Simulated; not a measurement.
Input of the run:

```
crystal:
  lattice:
    - [0.0, 4.11120917, 0.0]
    - [4.11120917, 0.0, 0.0]
    - [2.05560509, 2.05560509, -5.15954905]
  atoms:
    - { symbol: Eu, position: [0.1352, 0.1352, 0.7296], spin: 7.0 }
    - { symbol: Cu, position: [0.52181, 0.52181, 0.95638], spin: 1.0 }
    - { symbol: Mn, position: [0.884, 0.384, 0.232], spin: 4.5 }
    - { symbol: Mn, position: [0.384, 0.884, 0.232], spin: 4.5 }
    - { symbol: Mn, position: [0.75099, 0.75099, 0.49802], spin: 4.5 }
kpoints:
  mp_grid: { grid: [5, 5, 4], shift: [0.0, 0.0, 0.0] }
magnetization:
  spin_polarized: true
scf:
  occupations: { method: fermi_dirac }
  lower_state_search: "off"
  max_iter: 200
hamiltonian:
  pseudopotentials: { kind: paw }
  xc: r2scan
  hubbard:
    projectors: all-electron-ortho-atomic
    sites:
      - { species: Cu, l: d, u_eff: 2.52 }
      - { species: Eu, l: f, u_eff: 2.73 }
      - { species: Mn, l: d, u_eff: 6.18 }
basis:
  ecutwfc: 500
  fft_grid_basis: typed
output:
  forces: true
  stress: true
  eigenvalues: true
  bader: true
  populations: true
  elf: true
  write_potential: true
  volumetric_format: npy
  dos:
    e_range: [-12, 8]
    de: 0.05
    projected: { site_lists: { Cu: [Cu], Eu: [Eu], Mn: [Mn] } }
checkpoint:
  read: saved_state
```

What will the density of states look like?

It is a metal. The density of states at the Fermi level is about 3.3 per eV and cell (mean within 0.25 eV), or 0.67 per atom. By projected weight, the states within 0.3 eV of the Fermi level are Eu 5d (50 %) and Mn 3d (20 %); the projections cover about 75 % of the total there. At the Fermi level spin up gives about 2.2 and spin down about 1.1 states per eV, a polarisation (up − down)/(up + down) of about 0.3. The two spin channels differ: the cell has a net moment of 2.8 μB, with spin up in the majority. Local moments are larger (21.6 μB in all) and partly cancel.

This magnetic state lies 17 meV an atom above the lowest one found. The structure was built from a prototype or by substitution, so it need not be a known phase. The atoms aren't at rest in this cell (largest force 2.3 eV/Å), so the relaxed material can differ. Some starting moments didn't survive the run. The cell is at 29 GPa in this functional. Spin-orbit coupling is left out, which matters for Eu.

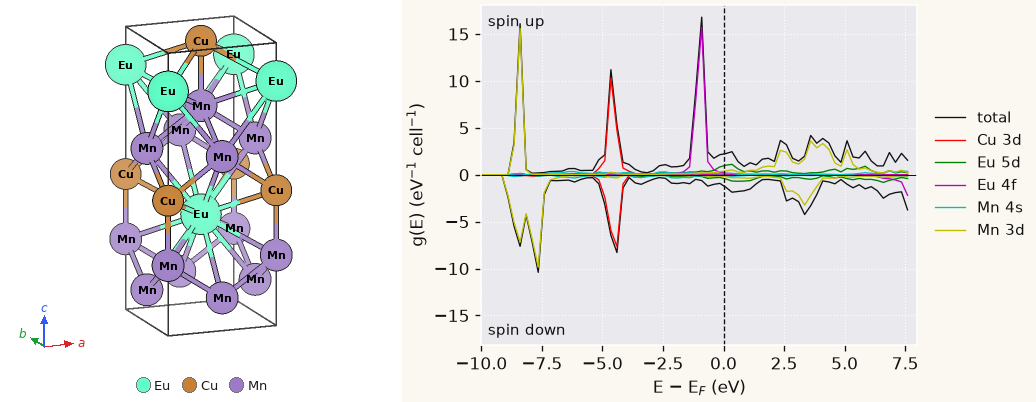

Density of states, beside the structure. Energies are counted from the Fermi level. The partial curves are projected on Löwdin-orthogonalised atomic shells. Spin-down states are drawn negative.

Simulated data, not a measurement (program: the program).

Timing: the run behind this (5 atoms in its input) needed 3 min of wall time on one thread (processor not recorded). The program was a development build.
